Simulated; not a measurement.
## Electronic structure of C2H6OSi (SMILES C[Si](C)=O) in real space

Input

```
crystal:
  periodic: [false, false, false]
  atoms:
    - symbol: C
      position_ang: [-1.180506, -0.379308, 1.424860]
    - symbol: C
      position_ang: [-0.498605, 1.458545, -0.961138]
    - symbol: O
      position_ang: [-3.068719, 1.791382, 0.558953]
    - symbol: Si
      position_ang: [-1.740829, 1.045588, 0.364064]
    - symbol: H
      position_ang: [-0.217515, -0.146249, 1.908267]
    - symbol: H
      position_ang: [-1.926468, -0.602099, 2.199976]
    - symbol: H
      position_ang: [-1.021339, -1.279929, 0.809289]
    - symbol: H
      position_ang: [0.471527, 1.726109, -0.511033]
    - symbol: H
      position_ang: [-0.852258, 2.297766, -1.575555]
    - symbol: H
      position_ang: [-0.321578, 0.585849, -1.610979]
basis:
  gaussian: {orbitals: def2-TZVPD}
hamiltonian: {xc: pbe0}
output: {forces: true, orbitals: {seedname: orbitals}}
```

Run with:

```sh
dft run input.yaml --threads 2 --pin off --max-ram 4350MiB --events-out events.jsonl --progress --plain --runs-dir runs
```

Geometry: PBE0-D3(BJ)/def2-SVP.

Level of theory: isolated molecule in a Gaussian basis; Kohn-Sham density functional theory, functional PBE0.

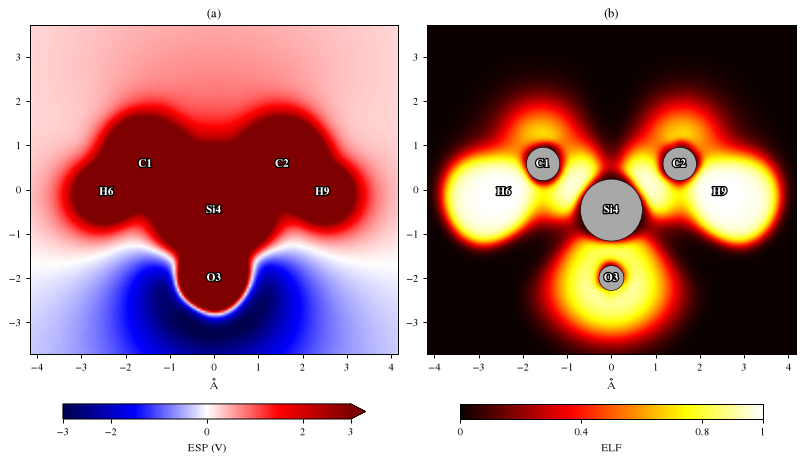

Figure 1. (a) electrostatic potential; (b) ELF on the plane of atoms C1, Si4 and O3. Grey discs cover the atomic cores in the ELF map.

Question: Interpret the plot.

Answer:
- The section cuts through C, O, Si and H sites.
- Si–O (1.54 Å): the ELF peaks at about 0.85 between the atoms, as expected for a short, strongly polar bond.
- C–Si (1.86 Å): the ELF peaks at about 0.95 between the atoms (localised, covalent bonding).
- C–H (1.10 Å): the ELF climbs to about 1 towards the hydrogen, as it does in any bond to H (a covalent bond by its length).
- The ELF also peaks beside O3, away from the bonds: lone-pair regions.
- In this plane, outside the dense part of the molecule, the potential is most negative (−3.0 V) near O3.

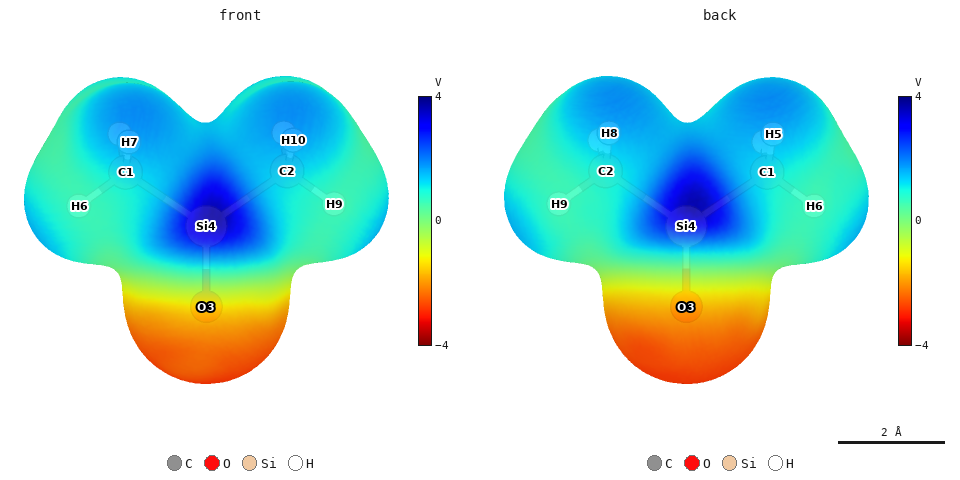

Figure 2. The electrostatic potential painted on the density surface at 0.004 e/bohr³, seen from the front and from behind; the colour scale runs from red (negative) to blue (positive).

Question: Where is the surface potential most negative and most positive?

Answer: The most negative region (about −2.8 V) lies over O3, the most positive (about +3.6 V) over Si4. O3 is a likely acceptor of a hydrogen bond.

Question: What dipole moment does the calculation give?

Answer: Its dipole moment is 4.88 D.

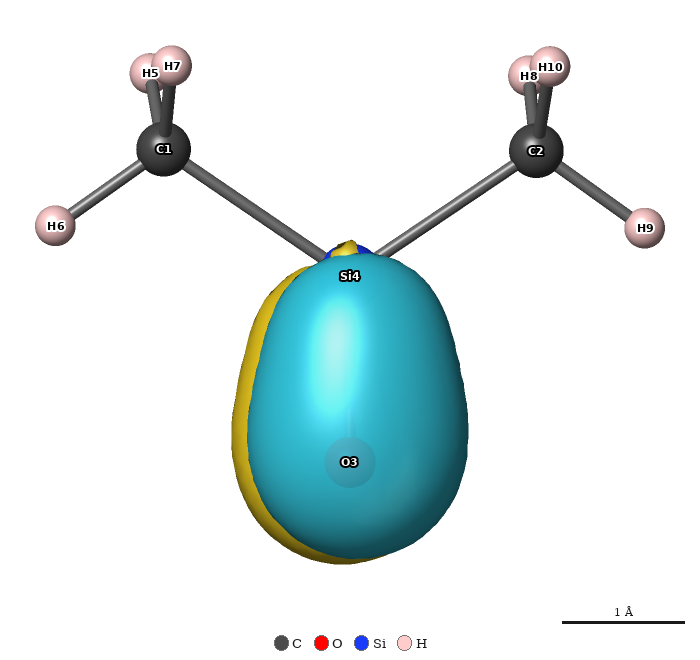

Figure 3. The HOMO−1 at ±0.15 Å⁻³ᐟ² (yellow and cyan are the two phases), seen across its widest extent.

Question: What is the character of this orbital?

Answer: By Hirshfeld shares it lies mainly on O3 (about 70 %) and Si4 (about 25 %). Its energy is −8.32 eV.

Run time: the run behind this (10 atoms in its input) took 5.4 s (wall time) on 2 threads of Arm Neoverse V2. The host was shared, and the program was a development build.
